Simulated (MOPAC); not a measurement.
**Geometry relaxation of C3H6OSi (part 1 of 2)**

The run: geometry relaxation of C3H6OSi. Method and program: PM7-, closed shell, COSMO solvent hexane (MOPAC 23.2.5).

The geometry comes from this level: GFN2-xTB.

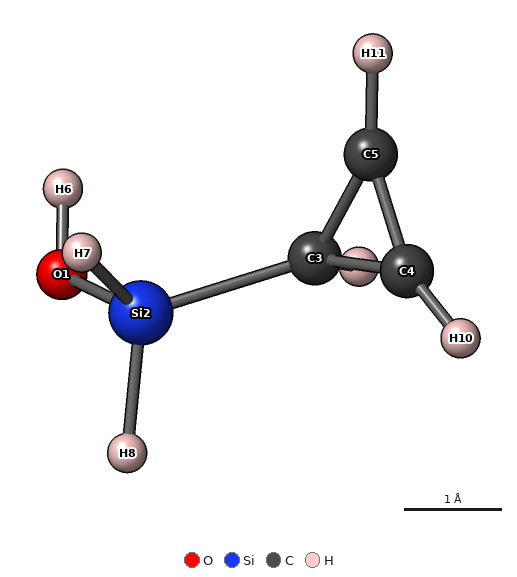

**Figure 1.** The structure as given in the input (ball-and-stick view, seen at a tilt; atoms are numbered from 1 in the order of the input). Bond lengths as drawn: C–C 1.29 to 1.52 Å, C–H 1.06 to 1.09 Å, C–Si 1.89 Å, H–O 0.95 Å, H–Si 1.46 to 1.47 Å and O–Si 1.63 Å.

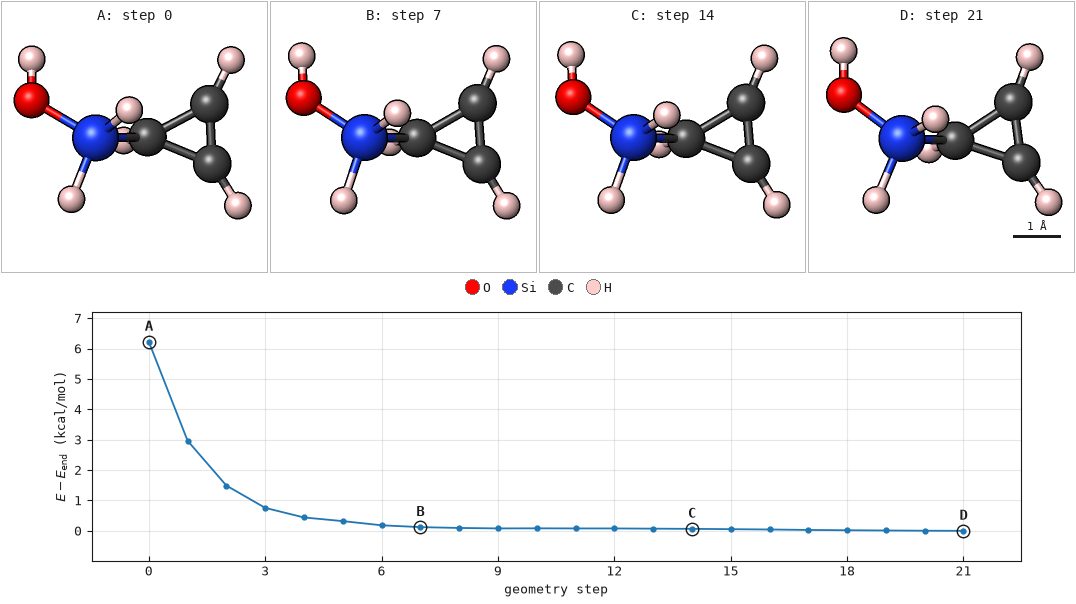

**Figure 2.** Frames of the relaxation (ball-and-stick view, seen at a tilt) above the curves, on which the letters mark them (steps are counted from 0).

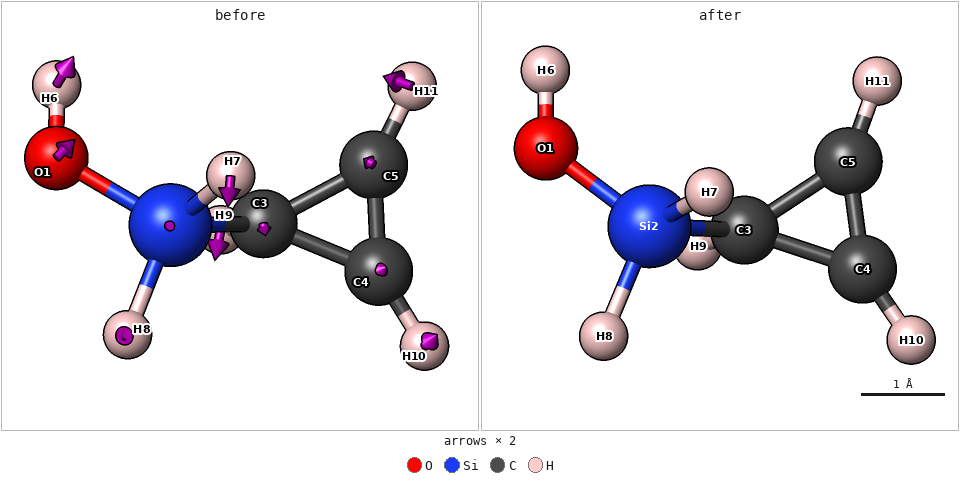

**Figure 3.** Before (left) and after (right) the relaxation, at one scale (ball-and-stick view, seen at a tilt). The pink arrows give the displacements, magnified 2 times. The energy falls by 6.22 kcal/mol in 21 geometry steps. H6 moves most after the best rigid fit: 0.24 Å. Largest moves by element: H 0.24 Å, O 0.18 Å, C 0.09 Å, Si 0.05 Å. Distances before and after: Si2–C3 1.888 → 1.845 Å, O1–Si2 1.629 → 1.598 Å, C4–C5 1.292 → 1.323 Å, C3–H9 1.094 → 1.113 Å. Among the angles that change: Si2–O1–H6 121.7° → 128.4°, Si2–C3–H9 115.2° → 110.2°, O1–Si2–H8 100.9° → 105.6°. (Atoms are counted from 1 in the order of the input.)

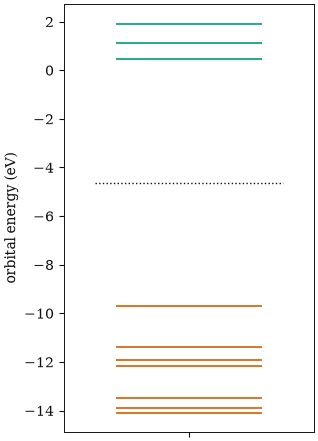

**Figure 4.** Orbital energies near the frontier; the dotted line parts filled from empty levels, and levels within 0.02 eV of each other stand side by side. Highest filled −9.72 eV, lowest empty 0.46 eV, 10.18 eV apart.

The input that produced these results follows, with the program's output.

Input (c3h6osi.mop)
```
CYCLES=200 EPS=1.88 PM7- AUX(PRECISION=6) T=10M THREADS=1
C3H6OSi

O     0.000000  0    0.000000  0    0.000000  0   0   0   0
Si    1.629362  1    0.000000  0    0.000000  0   1   0   0
C     1.888355  1  110.952930  1    0.000000  0   2   1   0
C     1.512953  1  122.012250  1  174.563050  1   3   2   1
C     1.292171  1   64.832580  1 -108.316380  1   4   3   2
H     0.953418  1  121.710600  1  -51.142410  1   1   2   3
H     1.467302  1  110.726720  1   69.319460  1   2   1   6
H     1.456835  1  112.787730  1 -112.177970  1   2   7   1
H     1.094246  1  115.368980  1  103.322470  1   3   4   5
H     1.061046  1  151.234370  1 -179.883100  1   4   5   3
H     1.061673  1  151.226100  1    0.395450  1   5   4  10
```

Launch command:
```bash
mopac c3h6osi.mop
```

The program's output
```
MOPAC v23.2.5
PM7- CALCULATION RESULTS

 *  PM7        - The PM7 Hamiltonian to be used
 *  EPS=1.88   - USE COSMO IMPLICIT SOLVATION MODEL
 *  THREADS=1  - MULTI-THREADING NOT USED
 *  CYCLES=    - DO A MAXIMUM OF 200 STEPS
 *  AUX        - OUTPUT AUXILIARY INFORMATION
CYCLES=200 EPS=1.88 PM7- AUX(PRECISION=6) T=10M THREADS=1
 C3H6OSi

  ATOM    CHEMICAL      BOND LENGTH      BOND ANGLE     TWIST ANGLE
 NUMBER    SYMBOL       (ANGSTROMS)      (DEGREES)       (DEGREES)
   (I)                     NA:I           NB:NA:I       NC:NB:NA:I       NA    NB    NC
     1       O          0.00000000       0.0000000       0.0000000        0     0     0
     2      Si          1.62936200  *    0.0000000       0.0000000        1     0     0
     3       C          1.88835500  *  110.9529300  *    0.0000000        2     1     0
     4       C          1.51295300  *  122.0122500  *  174.5630500  *     3     2     1
     5       C          1.29217100  *   64.8325800  * -108.3163800  *     4     3     2
     6       H          0.95341800  *  121.7106000  *  -51.1424100  *     1     2     3
     7       H          1.46730200  *  110.7267200  *   69.3194600  *     2     1     6
     8       H          1.45683500  *  112.7877300  * -112.1779700  *     2     7     1
     9       H          1.09424600  *  115.3689800  *  103.3224700  *     3     4     5
    10       H          1.06104600  *  151.2343700  * -179.8831000  *     4     5     3
    11       H          1.06167300  *  151.2261000  *    0.3954500  *     5     4    10

          CARTESIAN COORDINATES

    NO.       ATOM           X           Y           Z

     1         O          0.0000      0.0000      0.0000
     2        Si          1.6294      0.0000      0.0000
     3         C          2.3046      1.7635      0.0000
     4         C          3.7841      2.0558      0.1216
     5         C          3.0788      2.3476      1.1642
     6         H         -0.5011      0.5089      0.6316
     7         H          2.1487     -0.6957      1.1829
     8         H          1.9039     -0.7136     -1.2401
     9         H          1.7325      2.4808     -0.5963
    10         H          4.7126      2.0079     -0.3897
    11         H          2.9916      2.7234      2.1533

           Empirical Formula: C3 H6 O Si  =    11 atoms

      MOLECULAR POINT GROUP   :   C1

      RHF CALCULATION, NO. OF DOUBLY OCCUPIED LEVELS = 14

          Geometry optimization using EF

          DIAGONAL MATRIX USED AS START HESSIAN

 CYCLE:     1 TIME:   0.008 TIME LEFT: 10.00M  GRAD.:   216.321 HEAT: -11.10093
 CYCLE:     2 TIME:   0.016 TIME LEFT: 10.00M  GRAD.:    73.519 HEAT: -14.35982
 CYCLE:     3 TIME:   0.008 TIME LEFT: 10.00M  GRAD.:    41.431 HEAT: -15.83459
 CYCLE:     4 TIME:   0.004 TIME LEFT: 10.00M  GRAD.:    66.792 HEAT: -16.56826
 CYCLE:     5 TIME:   0.004 TIME LEFT: 10.00M  GRAD.:    17.930 HEAT: -16.88414
 CYCLE:     6 TIME:   0.008 TIME LEFT: 10.00M  GRAD.:     8.355 HEAT: -17.00435
 CYCLE:     7 TIME:   0.004 TIME LEFT: 10.00M  GRAD.:    24.439 HEAT: -17.14174
 CYCLE:     8 TIME:   0.008 TIME LEFT: 10.00M  GRAD.:     6.757 HEAT: -17.20200
 CYCLE:     9 TIME:   0.004 TIME LEFT: 10.00M  GRAD.:     4.894 HEAT: -17.22948
 CYCLE:    10 TIME:   0.004 TIME LEFT: 10.00M  GRAD.:     4.189 HEAT: -17.24487
 CYCLE:    11 TIME:   0.016 TIME LEFT: 10.00M  GRAD.:     1.836 HEAT: -17.24168
 CYCLE:    12 TIME:   0.008 TIME LEFT: 10.00M  GRAD.:     1.465 HEAT: -17.24522
 CYCLE:    13 TIME:   0.012 TIME LEFT: 10.00M  GRAD.:     5.877 HEAT: -17.24568
 CYCLE:    14 TIME:   0.004 TIME LEFT: 10.00M  GRAD.:     1.762 HEAT: -17.25266
 CYCLE:    15 TIME:   0.004 TIME LEFT: 10.00M  GRAD.:     1.160 HEAT: -17.25927
 CYCLE:    16 TIME:   0.008 TIME LEFT: 10.00M  GRAD.:     1.204 HEAT: -17.26948
 CYCLE:    17 TIME:   0.004 TIME LEFT: 10.00M  GRAD.:     1.671 HEAT: -17.27987
 CYCLE:    18 TIME:   0.008 TIME LEFT: 10.00M  GRAD.:     2.034 HEAT: -17.29506
 CYCLE:    19 TIME:   0.004 TIME LEFT: 10.00M  GRAD.:     1.978 HEAT: -17.30490
 CYCLE:    20 TIME:   0.008 TIME LEFT: 10.00M  GRAD.:     1.519 HEAT: -17.31270
 CYCLE:    21 TIME:   0.004 TIME LEFT: 10.00M  GRAD.:     1.399 HEAT: -17.32042
 CYCLE:    22 TIME:   0.004 TIME LEFT: 10.00M  GRAD.:     0.897 HEAT: -17.32418

     GRADIENT =  0.89742 IS LESS THAN CUTOFF =  1.00000

 -------------------------------------------------------------------------------
 CYCLES=200 EPS=1.88 PM7- AUX(PRECISION=6) T=10M THREADS=1
 C3H6OSi

     GEOMETRY OPTIMISED USING EIGENVECTOR FOLLOWING (EF).
     SCF FIELD WAS ACHIEVED

                              PM7- CALCULATION

          FINAL HEAT OF FORMATION =        -17.32417 KCAL/MOL =     -72.48431 KJ/MOL
          VAN DER WAALS AREA      =        128.60 SQUARE ANGSTROMS

          DIELECTRIC ENERGY       =         -0.09018 EV
          COSMO AREA              =        128.60 SQUARE ANGSTROMS
          COSMO VOLUME            =        118.91 CUBIC ANGSTROMS

          GRADIENT NORM           =          0.89742          =       0.27058 PER ATOM
          IONIZATION POTENTIAL    =          9.716166 EV
          HOMO LUMO ENERGIES (EV) =         -9.716  0.456
          NO. OF FILLED LEVELS    =         14
          MOLECULAR WEIGHT        =         86.1653         POINT GROUP:  C1

          MOLECULAR DIMENSIONS (Angstroms)

            Atom       Atom       Distance
            H    10    H     6     5.56238
            H    11    H     8     4.77928
            H     9    H     7     3.47761

          SCF CALCULATIONS        =         29

          WALL-CLOCK TIME         =      0.156 SECONDS
          COMPUTATION TIME        =      0.159 SECONDS

  ATOM    CHEMICAL      BOND LENGTH      BOND ANGLE     TWIST ANGLE
 NUMBER    SYMBOL       (ANGSTROMS)      (DEGREES)       (DEGREES)
   (I)                     NA:I           NB:NA:I       NC:NB:NA:I       NA    NB    NC
     1       O          0.00000000       0.0000000       0.0000000        0     0     0
     2      Si          1.59776033  *    0.0000000       0.0000000        1     0     0
     3       C          1.84460828  *  110.6527216  *    0.0000000        2     1     0
     4       C          1.50845490  *  124.4875680  *  162.9213424  *     3     2     1
     5       C          1.32336224  *   64.0223953  * -108.6593790  *     4     3     2
     6       H          0.96101978  *  128.3783696  *  -63.5977696  *     1     2     3
     7       H          1.45688816  *  112.3016068  *   59.3739503  *     2     1     6
     8       H          1.45722482  *  109.1262602  * -116.7729651  *     2     7     1
     9       H          1.11258867  *  117.6999479  *  104.7414872  *     3     4     5
    10       H          1.04415795  *  153.1698133  *  178.3332531  *     4     5     3
    11       H          1.04423929  *  152.8990585  *   -0.9214433  *     5     4    10

                             CARTESIAN COORDINATES

   1    O        0.000000000     0.000000000     0.000000000
   2   Si        1.597760332     0.000000000     0.000000000
   3    C        2.248358893     1.726065247     0.000000000
   4    C        3.661747247     2.106111186     0.365150155
   5    C        2.726751308     2.443047249     1.238960371
   6    H       -0.596650934     0.335001171     0.674789525
   7    H        2.150623321    -0.733567205     1.130815986
   8    H        1.990363461    -0.662724931    -1.236997420
   9    H        1.735362908     2.330877142    -0.780314830
  10    H        4.647288360     2.071387990     0.021975493
  11    H        2.401281611     2.877484033     2.131019704

           Empirical Formula: C3 H6 O Si  =    11 atoms

      MOLECULAR POINT GROUP   :   C1

                  EIGENVALUES
 -30.83675 -29.46474 -21.12357 -20.07101 -18.21326 -16.68352 -16.17985 -14.08233
 -13.90606 -13.50127 -12.16927 -11.93139 -11.38374  -9.71617   0.45586   1.13566
   1.92159   2.43629   2.85996   4.00170   5.04514   5.48980   5.86566   5.89332
   6.05167   8.08220  22.61162  23.02197  23.36493  24.14355  24.87685

              NET ATOMIC CHARGES AND DIPOLE CONTRIBUTIONS
```
